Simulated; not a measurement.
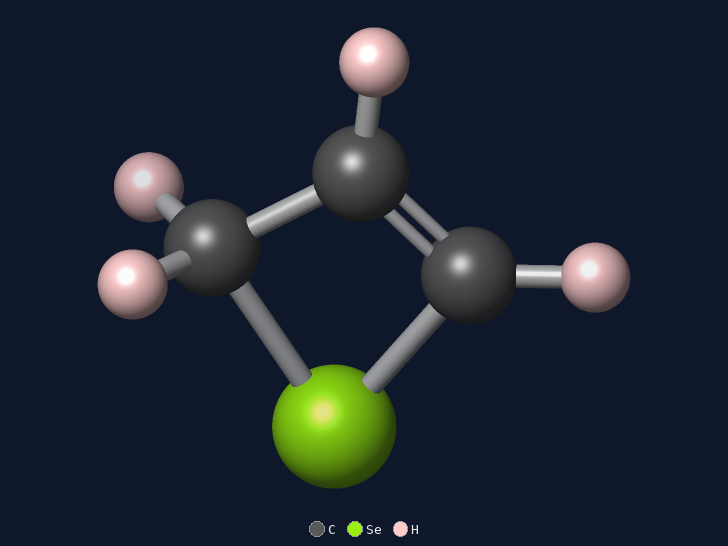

Starting geometry of the run.

Input:

```yaml
crystal:
  periodic: [false, false, false]
  atoms:
    - {symbol: C, position_ang: [-0.416401, 0.584761, -0.033486]}
    - {symbol: C, position_ang: [0.767901, 0.820792, 0.529979]}
    - {symbol: Se, position_ang: [1.489376, -0.938683, 0.374740]}
    - {symbol: C, position_ang: [-0.347201, -0.867058, -0.383985]}
    - {symbol: H, position_ang: [-1.244829, 1.262943, -0.206454]}
    - {symbol: H, position_ang: [1.224157, 1.704289, 0.954766]}
    - {symbol: H, position_ang: [-1.030377, -1.522186, 0.157460]}
    - {symbol: H, position_ang: [-0.350427, -1.101958, -1.448819]}
basis:
  gaussian: {orbitals: "6-31G*"}
hamiltonian: {xc: {name: PBE}}
md: {timestep: 1 fs, n_steps: 50, ensemble: nvt_langevin, temperature: 1500, initial_velocities: maxwell_boltzmann, friction: 0.01, seed: 487}
```

It was started with:

```sh
dft run in.yaml --threads 2 --pin off --events-out ev --progress --plain --max-ram 4352MiB
```

Output (its end):

```
mean field -68501.65820964 eV, -2517.3895071128 hartree, gradient 2.3e-5 eV, S^2 0.000000; 1 other end points of the search recorded, 0 dependent functions left out
the calculation of the forces begins
reference -68501.65823381 eV, -2517.3895080010 hartree; 28, 28 occupied and 60, 60 virtual orbitals, 1037 factors
md step    50: t =    50.00 fs  T =   575.1 K  F+E_penalty+E_count = -68501.65820964 eV  E_kin = 0.594743 eV  (52 SCF iters)
Total energy: -68501.65823381 eV, -2517.3895080010 hartree
Atom 0 at    -0.441999     0.570425     0.009722 Å, force     3.738909    -1.075749     0.219357 eV/Å
Atom 1 at     0.778668     0.971034     0.505558 Å, force    -1.793183    -4.611433    -1.789008 eV/Å
Atom 2 at     1.710253    -0.896988     0.168161 Å, force    -1.695836     1.571938    -0.205136 eV/Å
Atom 3 at    -0.319779    -0.882659    -0.466707 Å, force     0.230193     1.978291    -1.432602 eV/Å
Atom 4 at    -1.182417     1.250905    -0.235011 Å, force    -2.214678     1.335409    -0.335241 eV/Å
Atom 5 at     1.096204     1.826640     0.990051 Å, force     1.058242     1.911723     1.009674 eV/Å
Atom 6 at    -0.876035    -1.512846     0.184728 Å, force    -0.552119    -1.147326     0.698624 eV/Å
Atom 7 at    -0.681346    -1.034227    -1.583046 Å, force     1.228472     0.037147     1.834332 eV/Å
Dipole moment:    -0.324528     0.149588    -0.044883 e Å
```

The run converged.

The run behind this (8 atoms in its input) took 62 s (wall time) on 2 threads of Arm Neoverse V2. The host was shared with other jobs. The program was a development build.
